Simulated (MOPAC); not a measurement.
**Run report: C₂H₇Al, geometry relaxation (part 1 of 2)**

The run: geometry relaxation of C₂H₇Al, SMILES [CH3][AlH][CH3]. Method and program: MNDO, closed shell (MOPAC 23.2.5).

The atoms were displaced at random from an optimised geometry.

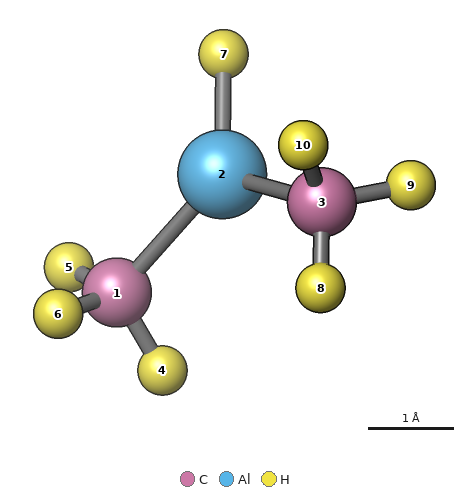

**Figure 1.** The starting structure (ball-and-stick view, seen at a tilt; atoms are numbered from 1 in the order of the input). Sticks mark near contacts.

Key numbers:

| quantity | value |
| --- | --- |
| outcome | converged |
| total energy | −14.837288 hartree |
| dispersion energy | 0.000000 hartree |
| heat of formation | −19.15 kcal/mol |
| basis functions | 19 |
| largest force | 0.001 eV/Å |
| HOMO | −10.80 eV |
| LUMO | 0.02 eV |
| dipole moment | 0.29 D |
| hardware | 1 thread of Arm Neoverse N1, 98 GiB of memory available, shared host |
| peak memory | 0.073 GiB |

Notes:

MOPAC's energies along a path are heats of formation.

Input file (mol.mop):
```
GRADIENTS PRECISE DISP CYCLES=300 GNORM=0.05 MNDO AUX(PRECISION=6) THREADS=1


C     -1.222979 +1     0.932525 +1    -0.789707 +1
Al     0.507006 +1     0.008913 +1    -0.557198 +1
C      0.906989 +1    -0.937858 +1     1.124998 +1
H     -2.051050 +1     0.239857 +1    -0.619439 +1
H     -1.329509 +1     1.383239 +1    -1.778490 +1
H     -1.343629 +1     1.703373 +1    -0.062894 +1
H      1.619568 +1     0.079790 +1    -1.676751 +1
H      0.073374 +1    -1.003561 +1     1.808707 +1
H      1.194308 +1    -1.989658 +1     0.884059 +1
H      1.749213 +1    -0.495653 +1     1.617944 +1
```

Command:
```bash
mopac mol.mop
```

Log:
```
MOPAC v23.2.5
MNDO CALCULATION RESULTS

 *  MNDO       - The MNDO Hamiltonian to be used
 *  PRECISE    - TIGHTER CRITERIA TO BE USED
 *  THREADS=1  - MULTI-THREADING NOT USED
 *  CYCLES=    - DO A MAXIMUM OF 300 STEPS
 *  GNORM      - EXIT WHEN GRADIENT NORM DROPS BELOW 0.050
 *  AUX        - OUTPUT AUXILIARY INFORMATION
 *  GRADIENTS  - ALL GRADIENTS TO BE PRINTED
 *  DISP       - PRINT DISPERSION AND HYDROGEN BOND ENERGIES
GRADIENTS PRECISE DISP CYCLES=300 GNORM=0.05 MNDO AUX(PRECISION=6) THREADS=1

   ATOM   CHEMICAL          X               Y               Z
  NUMBER   SYMBOL      (ANGSTROMS)     (ANGSTROMS)     (ANGSTROMS)

     1       C         -1.22297900  *   0.93252500  *  -0.78970700  *
     2      Al          0.50700600  *   0.00891300  *  -0.55719800  *
     3       C          0.90698900  *  -0.93785800  *   1.12499800  *
     4       H         -2.05105000  *   0.23985700  *  -0.61943900  *
     5       H         -1.32950900  *   1.38323900  *  -1.77849000  *
     6       H         -1.34362900  *   1.70337300  *  -0.06289400  *
     7       H          1.61956800  *   0.07979000  *  -1.67675100  *
     8       H          0.07337400  *  -1.00356100  *   1.80870700  *
     9       H          1.19430800  *  -1.98965800  *   0.88405900  *
    10       H          1.74921300  *  -0.49565300  *   1.61794400  *

          CARTESIAN COORDINATES

    NO.       ATOM           X           Y           Z

     1         C         -1.2230      0.9325     -0.7897
     2        Al          0.5070      0.0089     -0.5572
     3         C          0.9070     -0.9379      1.1250
     4         H         -2.0511      0.2399     -0.6194
     5         H         -1.3295      1.3832     -1.7785
     6         H         -1.3436      1.7034     -0.0629
     7         H          1.6196      0.0798     -1.6768
     8         H          0.0734     -1.0036      1.8087
     9         H          1.1943     -1.9897      0.8841
    10         H          1.7492     -0.4957      1.6179

           Empirical Formula: C2 H7 Al  =    10 atoms

      MOLECULAR POINT GROUP   :   Cs

      RHF CALCULATION, NO. OF DOUBLY OCCUPIED LEVELS = 9

          Geometry optimization using EF

          DIAGONAL MATRIX USED AS START HESSIAN
```

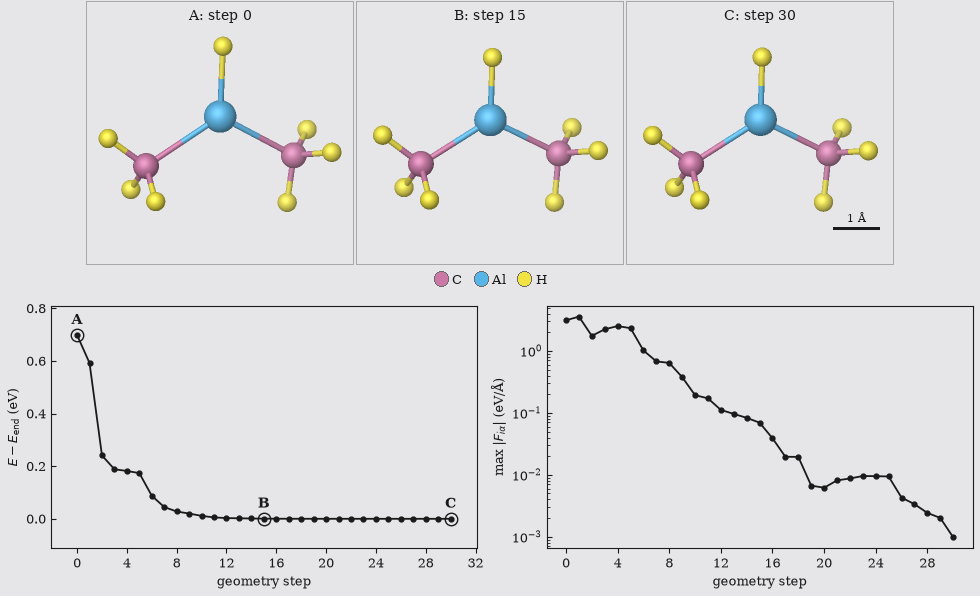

**Figure 2.** Frames of the relaxation (ball-and-stick view, seen at a tilt) above the curves, on which the letters mark them (steps are counted from 0).

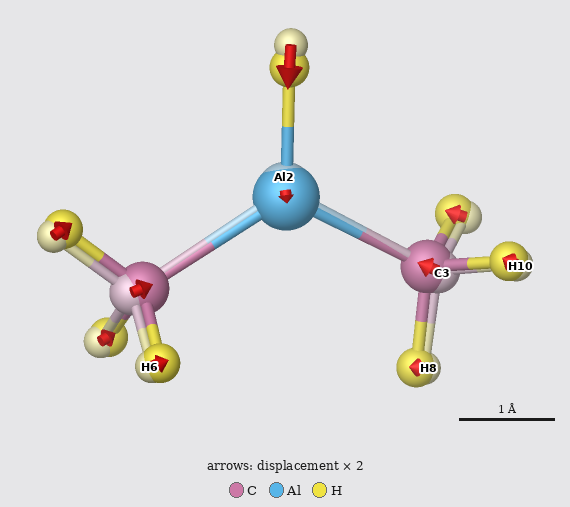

**Figure 3.** Start (faint) and end (solid) with the displacements as red arrows, magnified 2 times (ball-and-stick view, seen at a tilt). The two geometries are laid on each other by the best rigid fit. The energy falls by 0.699 eV in 30 geometry steps. The largest force component goes from 3.1 to 0.00098 eV/Å. The atom that moves furthest after the best rigid fit is H7 (0.24 Å). Largest moves by element: H 0.24 Å, C 0.13 Å, Al 0.07 Å. Among the contacts that change: Al2–H7 1.580 → 1.408 Å, Al2–C3 1.971 → 1.821 Å, C1–H6 1.066 → 1.110 Å, C3–H8 1.080 → 1.108 Å. Among the angles that change: H8–C3–H10 109.9° → 107.0°, C1–Al2–C3 120.2° → 122.6°, H4–C1–H5 109.2° → 107.0°. (Atoms are counted from 1 in the order of the input.)

```
 CYCLE:     1 TIME:   0.000 TIME LEFT:  2.00D  GRAD.:   127.385 HEAT: -3.037805
 CYCLE:     2 TIME:   0.000 TIME LEFT:  2.00D  GRAD.:   140.440 HEAT: -5.489739
 CYCLE:     3 TIME:   0.008 TIME LEFT:  2.00D  GRAD.:    82.695 HEAT: -13.59697
 CYCLE:     4 TIME:   0.000 TIME LEFT:  2.00D  GRAD.:    92.811 HEAT: -14.80699
 CYCLE:     5 TIME:   0.000 TIME LEFT:  2.00D  GRAD.:    94.068 HEAT: -14.95573
 CYCLE:     6 TIME:   0.008 TIME LEFT:  2.00D  GRAD.:    90.447 HEAT: -15.14460
 CYCLE:     7 TIME:   0.000 TIME LEFT:  2.00D  GRAD.:    51.703 HEAT: -17.12982
 CYCLE:     8 TIME:   0.000 TIME LEFT:  2.00D  GRAD.:    36.009 HEAT: -18.12047
 CYCLE:     9 TIME:   0.000 TIME LEFT:  2.00D  GRAD.:    23.127 HEAT: -18.50867
 CYCLE:    10 TIME:   0.000 TIME LEFT:  2.00D  GRAD.:    18.854 HEAT: -18.69019
 CYCLE:    11 TIME:   0.008 TIME LEFT:  2.00D  GRAD.:     9.302 HEAT: -18.89327
 CYCLE:    12 TIME:   0.000 TIME LEFT:  2.00D  GRAD.:     8.045 HEAT: -19.02809
 CYCLE:    13 TIME:   0.000 TIME LEFT:  2.00D  GRAD.:     5.282 HEAT: -19.08507
 CYCLE:    14 TIME:   0.000 TIME LEFT:  2.00D  GRAD.:     4.191 HEAT: -19.10685
 CYCLE:    15 TIME:   0.000 TIME LEFT:  2.00D  GRAD.:     4.417 HEAT: -19.12333
 CYCLE:    16 TIME:   0.008 TIME LEFT:  2.00D  GRAD.:     2.860 HEAT: -19.13632
 CYCLE:    17 TIME:   0.000 TIME LEFT:  2.00D  GRAD.:     1.457 HEAT: -19.14277
 CYCLE:    18 TIME:   0.000 TIME LEFT:  2.00D  GRAD.:     1.230 HEAT: -19.14595
 CYCLE:    19 TIME:   0.000 TIME LEFT:  2.00D  GRAD.:     0.949 HEAT: -19.14793
 CYCLE:    20 TIME:   0.000 TIME LEFT:  2.00D  GRAD.:     0.460 HEAT: -19.14882
 CYCLE:    21 TIME:   0.008 TIME LEFT:  2.00D  GRAD.:     0.372 HEAT: -19.14919
 CYCLE:    22 TIME:   0.000 TIME LEFT:  2.00D  GRAD.:     0.454 HEAT: -19.14947
 CYCLE:    23 TIME:   0.000 TIME LEFT:  2.00D  GRAD.:     0.456 HEAT: -19.14976
 CYCLE:    24 TIME:   0.000 TIME LEFT:  2.00D  GRAD.:     0.447 HEAT: -19.15017
 CYCLE:    25 TIME:   0.008 TIME LEFT:  2.00D  GRAD.:     0.423 HEAT: -19.15047
 CYCLE:    26 TIME:   0.000 TIME LEFT:  2.00D  GRAD.:     0.403 HEAT: -19.15097
 CYCLE:    27 TIME:   0.000 TIME LEFT:  2.00D  GRAD.:     0.217 HEAT: -19.15108
 CYCLE:    28 TIME:   0.000 TIME LEFT:  2.00D  GRAD.:     0.166 HEAT: -19.15114
 CYCLE:    29 TIME:   0.000 TIME LEFT:  2.00D  GRAD.:     0.134 HEAT: -19.15117
 CYCLE:    30 TIME:   0.008 TIME LEFT:  2.00D  GRAD.:     0.077 HEAT: -19.15123
 CYCLE:    31 TIME:   0.000 TIME LEFT:  2.00D  GRAD.:     0.049 HEAT: -19.15124

     GRADIENT =  0.04896 IS LESS THAN CUTOFF =  0.05000

 -------------------------------------------------------------------------------
 GRADIENTS PRECISE DISP CYCLES=300 GNORM=0.05 MNDO AUX(PRECISION=6) THREADS=1

     GEOMETRY OPTIMISED USING EIGENVECTOR FOLLOWING (EF).
     SCF FIELD WAS ACHIEVED

                              MNDO CALCULATION

          FINAL HEAT OF FORMATION =        -19.15124 KCAL/MOL =     -80.12878 KJ/MOL

          TOTAL ENERGY            =      -9310.53901 KCAL/MOL = ELECTRONIC ENERGY + CORE-CORE REPULSION
          ENERGY OF ATOMS         =       9291.38778 KCAL/MOL
                              SUM =        -19.15124 KCAL/MOL
          DISPERSION ENERGY       =          0.00000 KCAL/MOL
                              SUM =        -19.15124 KCAL/MOL = FINAL HEAT OF FORMATION

          TOTAL ENERGY            =       -403.74318 EV
          ELECTRONIC ENERGY       =      -1207.79155 EV
          CORE-CORE REPULSION     =        804.04837 EV
          COSMO AREA              =        109.05 SQUARE ANGSTROMS
          COSMO VOLUME            =         96.22 CUBIC ANGSTROMS

          GRADIENT NORM           =          0.04896          =       0.01548 PER ATOM
          IONIZATION POTENTIAL    =         10.803833 EV
          HOMO LUMO ENERGIES (EV) =        -10.804  0.018
          NO. OF FILLED LEVELS    =          9
          MOLECULAR WEIGHT        =         58.0588         POINT GROUP:  Cs

          MOLECULAR DIMENSIONS (Angstroms)

            Atom       Atom       Distance
            H    10    H     5     4.76877
            H     7    H     8     3.25747
            H     9    H     6     2.73161

          SCF CALCULATIONS        =         33

          WALL-CLOCK TIME         =      0.062 SECONDS
          COMPUTATION TIME        =      0.067 SECONDS

       FINAL  POINT  AND  DERIVATIVES

   PARAMETER     ATOM    TYPE            VALUE        GRADIENT
      1          1  C    CARTESIAN X    -1.124687      0.004426  KCAL/ANGSTROM
      2          1  C    CARTESIAN Y     0.863634      0.014933  KCAL/ANGSTROM
      3          1  C    CARTESIAN Z    -0.756766     -0.003245  KCAL/ANGSTROM
      4          2 Al    CARTESIAN X     0.470906      0.003757  KCAL/ANGSTROM
      5          2 Al    CARTESIAN Y     0.022405      0.001655  KCAL/ANGSTROM
      6          2 Al    CARTESIAN Z    -0.503730      0.006751  KCAL/ANGSTROM
      7          3  C    CARTESIAN X     0.866236      0.022716  KCAL/ANGSTROM
      8          3  C    CARTESIAN Y    -0.894565     -0.007093  KCAL/ANGSTROM
      9          3  C    CARTESIAN Z     1.019493      0.001682  KCAL/ANGSTROM
     10          4  H    CARTESIAN X    -1.980054      0.018673  KCAL/ANGSTROM
     11          4  H    CARTESIAN Y     0.174146     -0.008527  KCAL/ANGSTROM
     12          4  H    CARTESIAN Z    -0.600852     -0.001608  KCAL/ANGSTROM
     13          5  H    CARTESIAN X    -1.233087     -0.004377  KCAL/ANGSTROM
     14          5  H    CARTESIAN Y     1.289801      0.006600  KCAL/ANGSTROM
     15          5  H    CARTESIAN Z    -1.773541      0.001298  KCAL/ANGSTROM
     16          6  H    CARTESIAN X    -1.247813     -0.015556  KCAL/ANGSTROM
     17          6  H    CARTESIAN Y     1.701439      0.009989  KCAL/ANGSTROM
     18          6  H    CARTESIAN Z    -0.038555     -0.006565  KCAL/ANGSTROM
     19          7  H    CARTESIAN X     1.446065     -0.015677  KCAL/ANGSTROM
     20          7  H    CARTESIAN Y     0.083170     -0.012613  KCAL/ANGSTROM
     21          7  H    CARTESIAN Z    -1.516926     -0.000652  KCAL/ANGSTROM
     22          8  H    CARTESIAN X     0.036038     -0.001509  KCAL/ANGSTROM
     23          8  H    CARTESIAN Y    -0.933676     -0.010588  KCAL/ANGSTROM
     24          8  H    CARTESIAN Z     1.751847     -0.000164  KCAL/ANGSTROM
     25          9  H    CARTESIAN X     1.144782     -0.003151  KCAL/ANGSTROM
     26          9  H    CARTESIAN Y    -1.943765      0.002061  KCAL/ANGSTROM
     27          9  H    CARTESIAN Z     0.788105      0.002493  KCAL/ANGSTROM
     28         10  H    CARTESIAN X     1.734491     -0.009302  KCAL/ANGSTROM
     29         10  H    CARTESIAN Y    -0.435167      0.003583  KCAL/ANGSTROM
     30         10  H    CARTESIAN Z     1.536914      0.000010  KCAL/ANGSTROM

   ATOM   CHEMICAL          X               Y               Z
  NUMBER   SYMBOL      (ANGSTROMS)     (ANGSTROMS)     (ANGSTROMS)

     1       C         -1.12468668  *   0.86363391  *  -0.75676644  *
     2      Al          0.47090637  *   0.02240457  *  -0.50373027  *
     3       C          0.86623627  *  -0.89456489  *   1.01949299  *
     4       H         -1.98005416  *   0.17414574  *  -0.60085237  *
     5       H         -1.23308707  *   1.28980069  *  -1.77354070  *
     6       H         -1.24781322  *   1.70143923  *  -0.03855466  *
     7       H          1.44606533  *   0.08317048  *  -1.51692557  *
     8       H          0.03603820  *  -0.93367576  *   1.75184705  *
     9       H          1.14478215  *  -1.94376524  *   0.78810519  *
    10       H          1.73449122  *  -0.43516694  *   1.53691446  *

                             CARTESIAN COORDINATES

   1    C       -1.124686682     0.863633911    -0.756766442
   2   Al        0.470906369     0.022404567    -0.503730268
   3    C        0.866236274    -0.894564891     1.019492986
   4    H       -1.980054165     0.174145738    -0.600852366
   5    H       -1.233087065     1.289800688    -1.773540704
   6    H       -1.247813216     1.701439229    -0.038554663
   7    H        1.446065326     0.083170479    -1.516925574
   8    H        0.036038204    -0.933675759     1.751847054
   9    H        1.144782149    -1.943765244     0.788105193
  10    H        1.734491216    -0.435166936     1.536914460

           Empirical Formula: C2 H7 Al  =    10 atoms

      MOLECULAR POINT GROUP   :   Cs

                  EIGENVALUES
 -30.40470 -29.65015 -14.07725 -13.83067 -13.52440 -13.45674 -13.41411 -10.95367
 -10.80383   0.01841   1.70993   3.41994   3.61642   4.41495   4.52739   4.56783
   4.70181   6.17634   6.34510

              NET ATOMIC CHARGES AND DIPOLE CONTRIBUTIONS

  ATOM NO.   TYPE          CHARGE      No. of ELECS.   s-Pop       p-Pop
    1          C          -0.185881        4.1859     1.25234     2.93354
    2         Al           0.686455        2.3135     0.96723     1.34631
    3          C          -0.186789        4.1868     1.25247     2.93432
    4          H          -0.009490        1.0095     1.00949
    5          H          -0.011045        1.0110     1.01104
    6          H          -0.008381        1.0084     1.00838
    7          H          -0.255819        1.2558     1.25582
    8          H          -0.014257        1.0143     1.01426
    9          H          -0.007488        1.0075     1.00749
   10          H          -0.007304        1.0073     1.00730
 DIPOLE           X         Y         Z       TOTAL
 POINT-CHG.     0.104     0.007    -0.115     0.156
 HYBRID        -0.283    -0.024     0.345     0.447
 SUM           -0.179    -0.016     0.230     0.292

          ATOMIC ORBITAL ELECTRON POPULATIONS

     Atom    s        px        py        pz
    1  C   1.25234   1.05976   0.95386   0.91992
    2 Al   0.96723   0.56217   0.23839   0.54576
    3  C   1.25247   0.92759   0.96336   1.04337
    4  H   1.00949
    5  H   1.01104
    6  H   1.00838
    7  H   1.25582
    8  H   1.01426
    9  H   1.00749
   10  H   1.00730

 *                    *
 * JOB ENDED NORMALLY *
 *                    *

 TOTAL JOB TIME:             0.07 SECONDS

 == MOPAC DONE ==
```

Trajectory as extended XYZ (Å, eV, eV/Å), 31 frames, from step=0 to step=30:
```
10
Properties=species:S:1:pos:R:3:forces:R:3 step=0 energy=-0.13173
C    -1.2230    0.9325   -0.7897    2.3115  -1.9309  -0.2954
Al    0.5070    0.0089   -0.5572   -0.0913   0.1987   0.2941
C     0.9070   -0.9379    1.1250   -0.5443  -0.0672  -3.1178
H    -2.0511    0.2399   -0.6194   -0.3233  -0.5276  -0.1048
H    -1.3295    1.3832   -1.7785    0.0370   0.0712  -0.4909
H    -1.3436    1.7034   -0.0629    0.0809   1.2376   1.1335
H     1.6196    0.0798   -1.6768   -1.5919  -0.1220   1.5515
H     0.0734   -1.0036    1.8087   -0.7692   0.1711   0.5204
H     1.1943   -1.9897    0.8841   -0.0779   0.2517  -0.0882
H     1.7492   -0.4957    1.6179    0.9684   0.7176   0.5977
10
Properties=species:S:1:pos:R:3:forces:R:3 step=1 energy=-0.23806
C    -1.1786    0.8903   -0.7935    0.3184   1.3273   0.9600
Al    0.4953    0.0052   -0.5176   -0.1646   0.6066  -1.0062
C     0.8911   -0.9153    1.0068   -0.0897   0.3545   3.5685
H    -2.0584    0.2339   -0.6096    0.3701  -0.0667  -0.2146
H    -1.3289    1.3847   -1.8053    0.3621  -0.6538   0.9835
H    -1.3381    1.7525   -0.0080    0.5939  -1.5063  -1.4013
H     1.5862    0.0612   -1.5973   -1.2796  -0.0285   1.1821
H     0.0584   -0.9824    1.8541    1.3062   0.3447  -2.0314
H     1.1876   -1.9777    0.9026   -0.0292   0.0735  -0.5081
H     1.7678   -0.4671    1.6531   -1.3877  -0.4512  -1.5326
10
Properties=species:S:1:pos:R:3:forces:R:3 step=2 energy=-0.58962
C    -1.1469    0.8774   -0.7557   -0.9678   1.0243  -0.5640
Al    0.4863    0.0121   -0.5654   -0.5366  -0.2403   1.7471
C     0.8806   -0.9078    1.0523    0.8664   0.1305  -0.9030
H    -2.0588    0.2214   -0.6217    0.8744   0.1786   0.0022
H    -1.3247    1.3688   -1.7768    0.5014  -0.6765   1.0137
H    -1.3289    1.7461   -0.0314    0.5669  -1.0461  -0.5607
H     1.5480    0.0514   -1.4632   -0.0293   0.0923  -0.3429
H     0.0650   -0.9676    1.7723   -0.5715   0.1867   0.3029
H     1.1845   -1.9709    0.8744   -0.1367   0.3526  -0.2374
H     1.7625   -0.4617    1.5959   -0.5673  -0.0022  -0.4580
10
Properties=species:S:1:pos:R:3:forces:R:3 step=3 energy=-0.64209
C    -1.1567    0.9034   -0.7840    0.2747  -2.1540   1.6215
Al    0.4797    0.0005   -0.5186   -0.5312   0.4291   0.1561
C     0.8967   -0.9031    1.0286   -0.7233  -0.3392  -0.0874
H    -2.0435    0.2229   -0.6257    0.6063   0.0471  -0.0482
H    -1.3152    1.3435   -1.7264    0.0472   0.7619  -2.2311
H    -1.3167    1.7092   -0.0728    0.2146   0.6445   0.8402
H     1.5404    0.0500   -1.4630   -0.3163   0.0521  -0.0048
H     0.0624   -0.9593    1.7632    0.0225   0.1638  -0.1204
H     1.1830   -1.9612    0.8563   -0.0062  -0.0406  -0.2907
H     1.7498   -0.4635    1.5553    0.4116   0.4353   0.1648
10
Properties=species:S:1:pos:R:3:forces:R:3 step=4 energy=-0.64854
C    -1.1539    0.8883   -0.7570    0.6077  -0.3931  -2.5119
Al    0.4735    0.0027   -0.4865   -0.2041   0.6427  -0.9781
C     0.8953   -0.9020    1.0125   -0.8156  -0.4532   0.3666
H    -2.0248    0.2342   -0.6405   -0.2654  -0.5526   0.1419
H    -1.3055    1.3483   -1.8158    0.5770  -0.7719   1.4984
H    -1.3034    1.7044   -0.0825    0.0338   1.1547   1.0847
H     1.5356    0.0462   -1.4827   -0.6454   0.0542   0.3801
H     0.0588   -0.9447    1.7489    0.1106   0.0537  -0.0852
H     1.1795   -1.9551    0.8290    0.0131  -0.1709  -0.2235
H     1.7470   -0.4547    1.5263    0.5883   0.4364   0.3269
10
Properties=species:S:1:pos:R:3:forces:R:3 step=5 energy=-0.65673
C    -1.1372    0.8593   -0.7886   -0.3221   2.3256   1.0499
Al    0.4654    0.0198   -0.5001    0.2032  -0.1073  -0.0946
C     0.8844   -0.9136    1.0355    0.4284   0.3963  -0.8977
H    -2.0202    0.2303   -0.6159   -0.1501  -0.4480  -0.0068
H    -1.2966    1.3429   -1.7952    0.3676  -0.4205   0.6572
H    -1.2949    1.7436   -0.0047    0.5719  -1.7188  -1.5546
H     1.5200    0.0413   -1.4739   -0.4166   0.1050   0.1821
H     0.0615   -0.9330    1.7434   -0.5211  -0.1090   0.6151
H     1.1782   -1.9578    0.8033   -0.0695   0.0109   0.0146
H     1.7613   -0.4370    1.5258   -0.0918  -0.0343   0.0347
10
Properties=species:S:1:pos:R:3:forces:R:3 step=6 energy=-0.74282
C    -1.1331    0.8793   -0.7654   -0.6820  -0.3702   0.1118
Al    0.4675    0.0178   -0.5261   -0.2897  -0.2172   1.0151
C     0.8797   -0.9116    1.0221    0.3380   0.6232   0.5125
H    -2.0261    0.2045   -0.6192    0.6270   0.1629   0.0079
H    -1.2909    1.3258   -1.7606    0.2298   0.0085  -0.3364
H    -1.2908    1.7182   -0.0570    0.2308  -0.0291   0.1919
H     1.5089    0.0435   -1.4286    0.1869   0.1238  -0.5034
H     0.0560   -0.9372    1.7793    0.2866  -0.0531  -0.3738
H     1.1784   -1.9611    0.8103   -0.1014   0.1668  -0.0033
H     1.7652   -0.4294    1.5594   -0.8260  -0.4155  -0.6222
```
